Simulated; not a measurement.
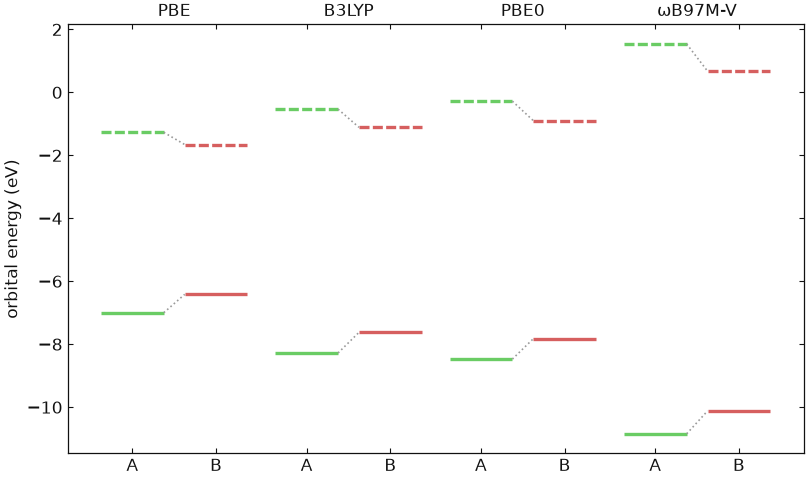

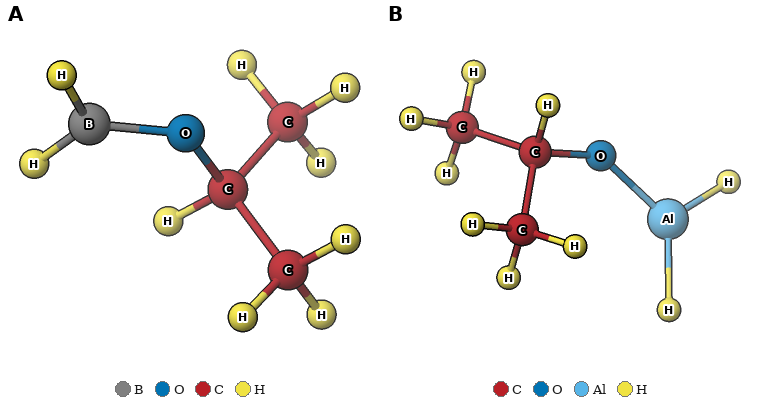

One change: A, C₃H₉BO (SMILES BOC(C)C), becomes B, C₃H₉AlO (SMILES CC(C)[O][AlH2]). BH₂ on O is replaced by AlH₂. HOMO (solid) and LUMO (dashed) computed in def2-TZVPP at PBE0-D4/def2-TZVP geometries, both minima by their frequencies, gas phase. Empty levels above zero depend strongly on the basis.

Q: What does the change do to HOMO and LUMO?

A: PBE: the HOMO rises by 0.58 eV, the LUMO falls by 0.39 eV, and the separation goes from 5.73 to 4.76 eV. B3LYP: the HOMO rises by 0.66 eV, the LUMO falls by 0.58 eV, and the separation goes from 7.74 to 6.51 eV. PBE0: the HOMO rises by 0.65 eV, the LUMO falls by 0.62 eV, and the separation goes from 8.19 to 6.93 eV. ωB97M-V: the HOMO rises by 0.73 eV, the LUMO falls by 0.87 eV, and the separation goes from 12.38 to 10.79 eV.

Q: Do the functionals agree on the effect?

A: They agree on the direction for both levels; the HOMO shift lies between 0.58 and 0.73 eV and the LUMO shift between −0.87 and −0.39 eV, while the separations themselves differ by up to 6.7 eV between functionals.

Caveats: one conformer of each flexible molecule.
